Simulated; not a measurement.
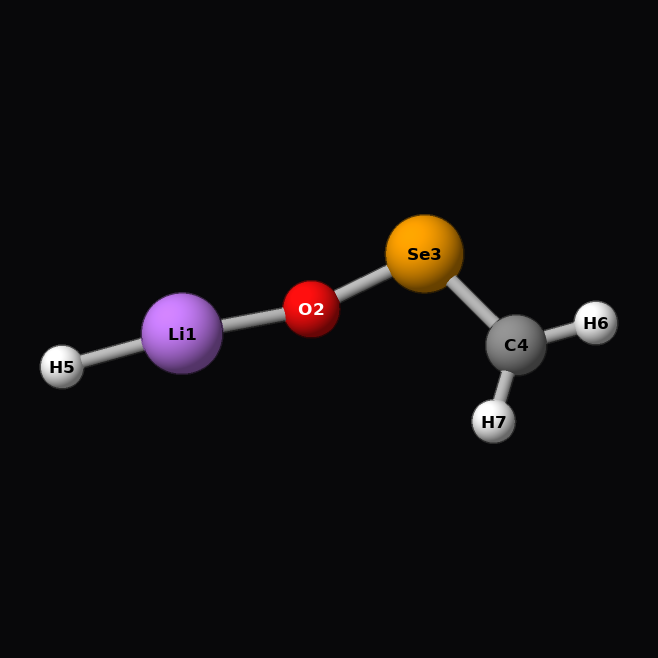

The questions are on Mulliken charges. The computed structure is the end point of a PBE-D4/def2-SVP optimisation. No frequency run is at hand to confirm it as a minimum. Properties computed with RKS PBE-D4/def2-SVP.

**Which atom carries the highest charge (most positive or least negative)?**

Se3 (0.58 e).

**And the lowest?**

O2 (−0.59 e).

List the Mulliken charges.

```
atom  value (e)
 Li1       0.31
  O2      −0.59
 Se3       0.58
  C4      −0.24
  H5      −0.27
  H6       0.10
  H7       0.12
```

Mulliken values depend strongly on the basis set and can even reverse the polarity of a bond.

The run behind this (7 atoms in its input) took 24 s (wall time) on 2 threads of Arm Neoverse V2. The host was shared, so the time is rough. The program was a development build.
